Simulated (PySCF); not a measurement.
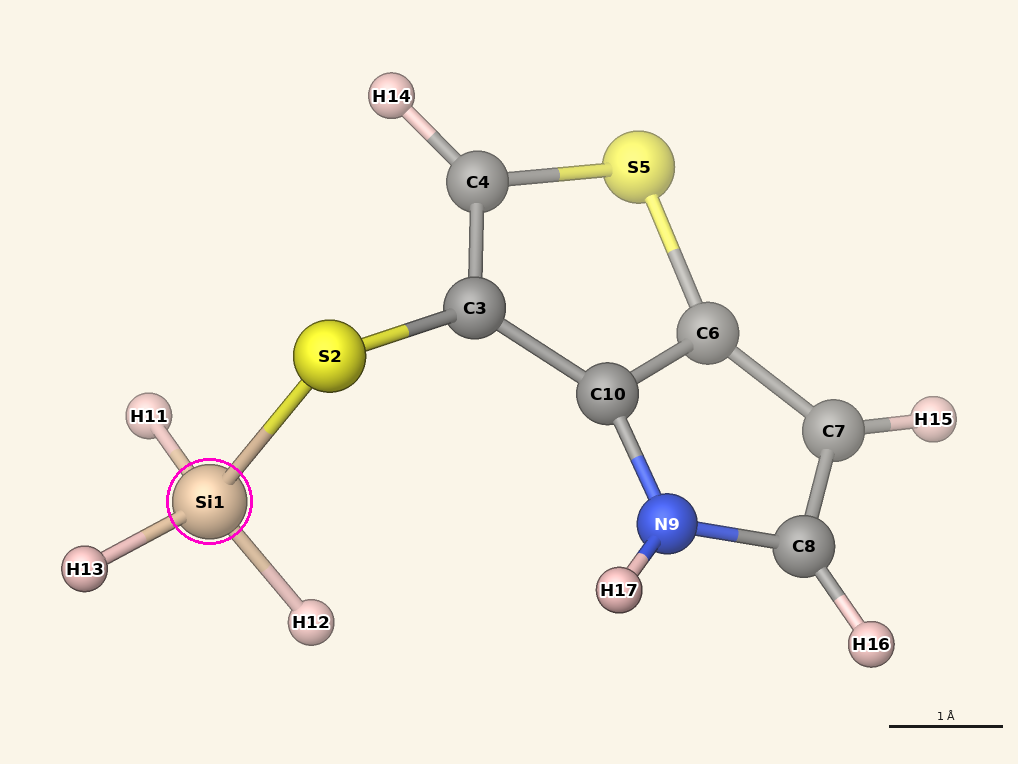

Orthographic view. Atoms fade into the background with distance from the viewer. The computed structure is the end point of a PBE0-D3(BJ)/def2-SVP optimisation. No frequency run is at hand to confirm it as a minimum.

### Which atoms are bonded to the circled atom?

The circled atom is Si1; it is bonded to S2, H11, H12, H13.

### Which two atoms are farthest apart in space?

H13 and H15, 8.05 Å.

### What is the shortest path along bonds from the circled atom to C10?

Si1–S2–C3–C10, 3 bonds; through space the two are 3.68 Å apart.

### Of C7 and C8, which is nearer the viewer?

C8; the bond to C7 points away from the viewer, so it looks shorter than its 1.38 Å.

Timing: the PBE0-D3(BJ)/def2-SVP geometry optimisation behind this (17 atoms in its input) took 3.9 min on one thread of Arm Neoverse V1, with a peak memory of 0.85 GiB. The host was shared with other jobs, which can slow a run.
